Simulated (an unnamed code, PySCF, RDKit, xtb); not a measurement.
# Which structure has the formula CHNaSi?, part 2 of 2

Only the formula CHNaSi is given. Aim: find the structure of lowest free energy at 298.15 K, then its properties.

xtb, the unnamed code and PySCF; isolated molecules. The steps go on from the part before.

## Step 13: Frequencies after a tight-binding relaxation (GFN2-xTB)

start.xyz reads:

```xyz
4
c256
C     -0.643234     0.820422     0.311988
Na     1.299216    -0.484352    -0.063660
Si    -1.328067    -0.478541     1.070328
H     -0.422744     1.783811    -0.126157
```

Run with:

```sh
$ xtb start.xyz --gfn 2 --ohess tight
```

What it wrote, shortened:

```text
* xtb version 6.7.1
[...]
          :  # basis functions                  19          :
[...]
          :  # electrons                        10          :
[...]
          :  Hamiltonian                  GFN2-xTB          :
[...]
          :  net charge                          0          :
          :  unpaired electrons                  0          :
[...]
   *** convergence criteria satisfied after 17 iterations ***
[...]
   *** GEOMETRY OPTIMIZATION CONVERGED AFTER 10 ITERATIONS ***
[...]
   *** convergence criteria satisfied after 3 iterations ***
[...]
         ::                     SUMMARY                     ::
         :::::::::::::::::::::::::::::::::::::::::::::::::::::
         :: total energy              -4.458973745196 Eh    ::
         :: gradient norm              0.000531987112 Eh/a0 ::
         :: HOMO-LUMO gap              1.435323518093 eV    ::
         ::.................................................::
         :: SCC energy                -4.525415013025 Eh    ::
         :: -> isotropic ES            0.034458179140 Eh    ::
         :: -> anisotropic ES          0.011010611683 Eh    ::
         :: -> anisotropic XC         -0.005011323968 Eh    ::
         :: -> dispersion             -0.001629809155 Eh    ::
         :: repulsion energy           0.066441267830 Eh    ::
         :: add. restraining           0.000000000000 Eh    ::
         :: total charge               0.000000000000 e     ::
         :::::::::::::::::::::::::::::::::::::::::::::::::::::
[...]
         5        2.0000           -0.2393412              -6.5128 (HOMO)
         6                         -0.1865939              -5.0775 (LUMO)
[...]
     #   Z          covCN         q      C6AA      α(0)
     1   6          2.558    -0.401    39.912    10.327
     2  11          1.555     0.303    73.448    27.735
     3  14          1.695     0.124   198.369    29.941
     4   1          0.925    -0.026     3.543     2.944
[...]
molecular dipole:
                 x           y           z       tot (Debye)
 q only:        0.803      -1.229       0.090
   full:        1.180      -1.506       0.026       4.865
molecular quadrupole (traceless):
[...]
          | TOTAL ENERGY               -4.458973745190 Eh   |
          | TOTAL ENTHALPY             -4.440901414093 Eh   |
          | TOTAL FREE ENERGY          -4.473359645422 Eh   |
          | GRADIENT NORM               0.000531956871 Eh/α |
[...]
```

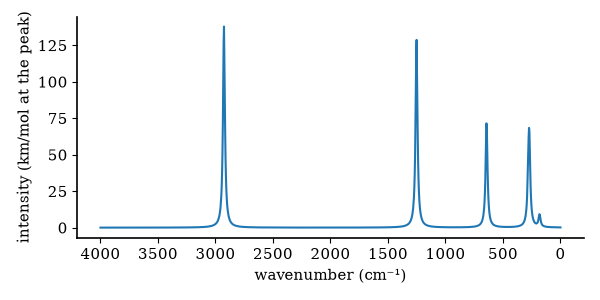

Harmonic infrared spectrum, unscaled, lines broadened by 10 cm⁻¹.

## Step 14: Electronic excitations (TD-CAM-B3LYP/def2-SVPD)

An in-house driver calls PySCF's response routines at TD-CAM-B3LYP/def2-SVPD; it has no typed input.

What it wrote:

```text
coarse grid: 4960 points
cycle   1  E = -490.0638627925  dE =  7.626e-02  |g| = 5.316e-01  |ddm| = 2.177e+00
cycle   2  E = -489.8711065021  dE =  1.928e-01  |g| = 8.895e-01  |ddm| = 1.506e+00
cycle   3  E = -490.1511434241  dE = -2.800e-01  |g| = 7.700e-02  |ddm| = 9.798e-01
cycle   4  E = -490.1532862820  dE = -2.143e-03  |g| = 2.323e-02  |ddm| = 1.534e-01
cycle   5  E = -490.1535037839  dE = -2.175e-04  |g| = 2.472e-03  |ddm| = 4.886e-02
cycle   6  E = -490.1535082987  dE = -4.515e-06  |g| = 4.983e-04  |ddm| = 8.170e-03
final grid: 39824 points
cycle   7  E = -490.2101882228  dE = -5.059e-06  |g| = 1.251e-03  |ddm| = 2.163e-02
cycle   8  E = -490.2101874929  dE =  7.300e-07  |g| = 2.012e-03  |ddm| = 3.795e-03
cycle   9  E = -490.2101887154  dE = -1.223e-06  |g| = 1.898e-04  |ddm| = 2.020e-03
cycle  10  E = -490.2101887312  dE = -1.573e-08  |g| = 5.648e-05  |ddm| = 3.486e-04
cycle  11  E = -490.2101887337  dE = -2.547e-09  |g| = 1.324e-05  |ddm| = 1.437e-04
cycle  12  E = -490.2101887341  dE = -3.968e-10  |g| = 3.937e-06  |ddm| = 5.682e-05
converged SCF energy = -490.2101887341

Static polarisability (au): isotropic 70.560, principal 57.453 68.490 85.738

Singlet excitations
state   eV       nm        f      main configurations
  1   2.8536    434.5   0.01411   H->L 0.84
  2   3.2216    384.9   0.00479   H->L+1 0.54, H->L+4 0.30, H->L 0.11
  3   3.6402    340.6   0.14708   H-1->L 0.86
  4   3.9486    314.0   0.02722   H-1->L+1 0.41, H->L+5 0.30, H-1->L+4 0.17
  5   4.4502    278.6   0.00511   H-1->L+5 0.78, H-1->L+2 0.17
  6   4.5226    274.1   0.01001   H-2->L 0.87
  7   4.8183    257.3   0.08538   H->L+2 0.79
  8   4.8677    254.7   0.00724   H->L+4 0.38, H->L+1 0.32, H->L+3 0.21

Triplet excitations (Tamm-Dancoff, eV): 2.6701 2.8503 3.0067
```

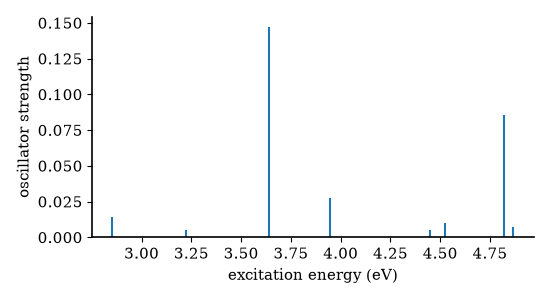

Vertical excitations as sticks.

The roots found:

```
excited state  energy (eV)  strength
            1        2.854    0.0141
            2        3.222    0.0048
            3        3.640    0.1471
            4        3.949    0.0272
            5        4.450    0.0051
            6        4.523    0.0100
            7        4.818    0.0854
            8        4.868    0.0072
```

## Step 15: NMR shieldings (GIAO PBE0/pcSseg-1)

An in-house driver calls PySCF's response routines at GIAO PBE0/pcSseg-1; it has no typed input.

What it wrote:

```text
coarse grid: 4960 points
cycle   1  E = -489.9806766766  dE =  1.505e-01  |g| = 6.308e-01  |ddm| = 1.883e+00
cycle   2  E = -489.3531849358  dE =  6.275e-01  |g| = 1.318e+00  |ddm| = 1.814e+00
cycle   3  E = -490.0910347187  dE = -7.378e-01  |g| = 1.952e-01  |ddm| = 1.571e+00
cycle   4  E = -490.1049162874  dE = -1.388e-02  |g| = 6.891e-02  |ddm| = 3.251e-01
cycle   5  E = -490.1065560252  dE = -1.640e-03  |g| = 7.901e-03  |ddm| = 1.050e-01
cycle   6  E = -490.1065767524  dE = -2.073e-05  |g| = 1.284e-03  |ddm| = 1.000e-02
cycle   7  E = -490.1065772637  dE = -5.113e-07  |g| = 4.737e-04  |ddm| = 2.541e-03
final grid: 39824 points
cycle   8  E = -490.1243834376  dE = -6.387e-06  |g| = 4.187e-03  |ddm| = 9.447e-03
cycle   9  E = -490.1243690806  dE =  1.436e-05  |g| = 7.724e-03  |ddm| = 8.318e-03
cycle  10  E = -490.1243857229  dE = -1.664e-05  |g| = 2.113e-03  |ddm| = 7.527e-03
cycle  11  E = -490.1243871412  dE = -1.418e-06  |g| = 1.017e-04  |ddm| = 2.071e-03
cycle  12  E = -490.1243871447  dE = -3.541e-09  |g| = 3.108e-05  |ddm| = 1.917e-04
cycle  13  E = -490.1243871450  dE = -2.910e-10  |g| = 8.490e-06  |ddm| = 4.483e-05
converged SCF energy = -490.1243871450

GIAO shielding tensors (ppm)
atom      isotropic    diamagn.    paramagn.     s11        s22        s33       span
  0 C       43.419     263.463    -220.045    -84.222    -70.983    285.461    369.683
  1 Na     556.396     631.016     -74.621    509.646    534.159    625.382    115.735
  2 Si     349.010     882.295    -533.285     65.887    111.187    869.956    804.068
  3 H       29.594      31.878      -2.283     21.482     22.781     44.520     23.038
```

Isotropic shieldings (absolute, not shifts):

```
atoms  shielding (ppm)
   C1             43.4
  Na2            556.4
  Si3            349.0
   H4            29.59
```

## Step 16: The cation at the same geometry (PBE0/def2-TZVPD)

input.yaml reads:

```yaml
crystal:
  periodic: [false, false, false]
  atoms:
    - {symbol: C, position_ang: [-0.643234, 0.820422, 0.311988]}
    - {symbol: Na, position_ang: [1.299216, -0.484352, -0.063660]}
    - {symbol: Si, position_ang: [-1.328067, -0.478541, 1.070328]}
    - {symbol: H, position_ang: [-0.422744, 1.783811, -0.126157]}
basis:
  gaussian:
    orbitals: def2-TZVPD
total_charge: 1
magnetization:
  spin_polarized: true
  initial_magnetization: 1
hamiltonian:
  xc: {name: PBE0}
```

Run with:

```sh
$ dft run input.yaml --threads 1 --pin off --max-ram 2610MiB --events-out events.jsonl --progress --plain --runs-dir runs
```

What it wrote:

```text
Warning: RAYON_NUM_THREADS=1 ignored (pool sized by the plan → 1); use --threads N
[... 2 set-up lines as earlier in the session ...]
  parameter a = 0.25
  parameter kappa = 0.804
  parameter beta = 0.06672455060314922
  exchange = (1 - a)*pbe_x(kappa = kappa, mu = beta*pi^2/3) + a*exact_x
  correlation = pbe_c(beta = beta)
851 factors; their error is unknown
mean field evaluation 1: about -13300.2096 eV, gradient 7.4e1 eV
mean field evaluation 2: about -13196.5880 eV, gradient 1.1e2 eV
mean field evaluation 4: about -13327.4939 eV, gradient 2.2e1 eV
mean field evaluation 8: about -13330.9201 eV, gradient 2.2e-1 eV
mean field evaluation 16: about -13330.9514 eV, gradient 4.4e-3 eV
mean field evaluation 32: about -13327.2087 eV, gradient 1.8e1 eV
mean field -13330.95138901 eV, -489.9034275028 hartree, gradient 1.5e-5 eV, S^2 0.755909; 4 other end points of the search recorded, 0 dependent functions left out
reference -13330.95141904 eV, -489.9034286065 hartree; 16, 15 occupied and 108, 109 virtual orbitals, 851 factors
Total energy: -13330.95141904 eV, -489.9034286065 hartree
```

It took 20 s on 1 thread of Arm Neoverse V1, shared host.

Difference from the parent: 7.22 eV.

## Step 17: The anion at the same geometry (PBE0/def2-TZVPD)

input.yaml: that of step 16 with these lines changed.

```diff
@@ -8,9 +8,6 @@
 basis:
-  gaussian:
-    orbitals: def2-TZVPD
-total_charge: 1
-magnetization:
-  spin_polarized: true
-  initial_magnetization: 1
-hamiltonian:
-  xc: {name: PBE0}
+  gaussian: {orbitals: def2-TZVPD}
+total_charge: -1
+magnetization: {spin_polarized: true, initial_magnetization: 1}
+hamiltonian: {xc: pbe0}
+scf: {lower_state_search: "off"}
```

Run with:

```sh
$ dft run input.yaml --threads 1 --pin off --max-ram 2610MiB --events-out events.jsonl --progress --plain --runs-dir runs
```

What it wrote, shortened:

```text
Warning: RAYON_NUM_THREADS=1 ignored (pool sized by the plan → 1); use --threads N
[... 2 set-up lines as earlier in the session ...]
[...]
851 factors; their error is unknown
[...]
mean field -13338.79887524 eV, -490.1918173024 hartree, gradient 3.9e-6 eV, S^2 0.750703; 0 other end points of the search recorded, 0 dependent functions left out
reference -13338.79893326 eV, -490.1918194346 hartree; 17, 16 occupied and 107, 108 virtual orbitals, 851 factors
Total energy: -13338.79893326 eV, -490.1918194346 hartree
Checks for a lower state left out: stability, starts, cluster_reference, orbital_swaps, neighbouring_geometries, increment
```

It took 4.8 s on 1 thread of Arm Neoverse V1, shared host.

Parent less the species with the added electron: 0.63 eV.

## Step 18: The triplet at the same geometry (PBE0/def2-TZVPD)

input.yaml: that of step 17 with these lines changed.

```diff
@@ -8,6 +8,8 @@
 basis:
-  gaussian: {orbitals: def2-TZVPD}
-total_charge: -1
-magnetization: {spin_polarized: true, initial_magnetization: 1}
-hamiltonian: {xc: pbe0}
-scf: {lower_state_search: "off"}
+  gaussian:
+    orbitals: def2-TZVPD
+magnetization:
+  spin_polarized: true
+  initial_magnetization: 2
+hamiltonian:
+  xc: pbe0
```

Run with:

```sh
$ dft run input.yaml --threads 1 --pin off --max-ram 2610MiB --events-out events.jsonl --progress --plain --runs-dir runs
```

What it wrote, shortened:

```text
Warning: RAYON_NUM_THREADS=1 ignored (pool sized by the plan → 1); use --threads N
[... 7 set-up lines as earlier in the session ...]
851 factors; their error is unknown
mean field evaluation 1: about -13319.1488 eV, gradient 5.3e1 eV
mean field evaluation 2: about -13249.9890 eV, gradient 8.8e1 eV
mean field evaluation 4: about -13334.2359 eV, gradient 7.8e0 eV
mean field evaluation 8: about -13335.0947 eV, gradient 2.2e0 eV
mean field evaluation 16: about -13335.4223 eV, gradient 2.1e-2 eV
mean field evaluation 32: about -13335.5192 eV, gradient 1.1e0 eV
mean field evaluation 64: about -13335.3237 eV, gradient 2.9e0 eV
mean field -13335.56410147 eV, -490.0729415590 hartree, gradient 1.4e-5 eV, S^2 2.011911; 9 other end points of the search recorded, 0 dependent functions left out
reference -13335.56414829 eV, -490.0729432795 hartree; 17, 15 occupied and 107, 109 virtual orbitals, 851 factors
Total energy: -13335.56414829 eV, -490.0729432795 hartree
```

Run time: 38 s. Hardware: 1 thread of Arm Neoverse V1, shared host.

It lies 2.60 eV above the singlet.

## Step 19: Stability of the closed-shell solution (PBE0/def2-SVP)

start.xyz: that of step 13 with these lines changed.

```diff
@@ -1,3 +1,3 @@
 4
-c256
+
 C     -0.643234     0.820422     0.311988
```

calc.py reads:

```python
# [CH]1=[Si+][Na-]1
from pyscf import gto, dft

mol = gto.Mole()
mol.atom = 'start.xyz'
mol.verbose = 3
mol.spin = 0
mol.charge = 0
mol.max_memory = 1860
mol.basis = 'def2-svp'
mol.build()

mf = dft.RKS(mol)
mf.xc = 'pbe0'
mf = mf.density_fit(auxbasis='def2-universal-jkfit')
mf.grids.level = 3
mf.max_cycle = 100
mf.kernel()
if not mf.converged:
    mf = mf.newton().run(mf.mo_coeff, mf.mo_occ)

e_tot = mf.e_tot
print('Final energy', e_tot)
mo_i, mo_e, stable_i, stable_e = mf.stability(internal=True, external=True, return_status=True)
print('stable: internal', stable_i, 'external', stable_e)
```

Run with:

```sh
$ OMP_NUM_THREADS=1 python calc.py
```

What it wrote:

```text
converged SCF energy = -489.964517219942
Final energy -489.96451721994225
<class 'pyscf.df.df_jk.DFRKS'> wavefunction is stable in the internal stability analysis
<class 'pyscf.df.df_jk.DFRKS'> wavefunction is stable in the real -> complex stability analysis
<class 'pyscf.df.df_jk.DFRKS'> wavefunction is stable in the RHF/RKS -> UHF/UKS stability analysis
stable: internal True external True
```

## Step 20: Summary of results

The summary covers parts 1 to 2.

| quantity | value |
| --- | --- |
| lowest structure found | [CH]1[Na][Si]1 ‡, singlet, Cs |
| next finalist | [CH]1[Na][Si]1 ‡, triplet, 53.4 kcal/mol higher in G |
| share at equilibrium, among the finalists | 100.0 % |
| funnel | 14 starts, 4 minima at GFN2-xTB, 6 screening runs, 3 relaxed, 2 ranked |
| harmonic wavenumbers, lowest and highest (B3LYP-D4/def2-TZVP) | 169 and 3220 cm⁻¹ |
| rotational constants, same geometry | 0.752, 0.1605, 0.1322 cm⁻¹ |
| dipole moment (PBE0/def2-TZVPD) | 7.42 D |
| HOMO energy (PBE0/def2-TZVPD) | -5.36 eV |
| LUMO energy (PBE0/def2-TZVPD) | -1.55 eV |
| HOMO–LUMO gap (PBE0/def2-TZVPD) | 3.81 eV |
| lowest excitation (TD-CAM-B3LYP/def2-SVPD) | 2.85 eV (f = 0.014) |
| strongest of the states computed, same level | 3.64 eV (f = 0.147) |
| lowest triplet excitation, same level, Tamm-Dancoff | 2.67 eV |
| vertical ionisation energy | 7.22 eV |
| vertical electron affinity | 0.63 eV |
| vertical triplet less singlet | +2.60 eV |

**Reading.** The search ends on `[CH]1[Na][Si]1` ‡. The margin of 53.4 kcal/mol over the next finalist is beyond the usual error of the last level; it says nothing of structures that weren't ranked. HF/STO-3G, r2SCAN-D4/def2-SVP, B3LYP-D4/def2-TZVP, HF/def2-TZVPP and MP2/def2-TZVPP already put its bonding pattern lowest among the structures in one piece. Lowest found is not proven lowest: the search is finite, and each finalist counts with one conformer. Bonds to the alkali or alkaline-earth atom are largely ionic, and its place along soft bends is ill-defined.

‡ marks the bonded skeleton alone, with all bonds drawn single: no Lewis structure was assigned that passes a check against the bond lengths.
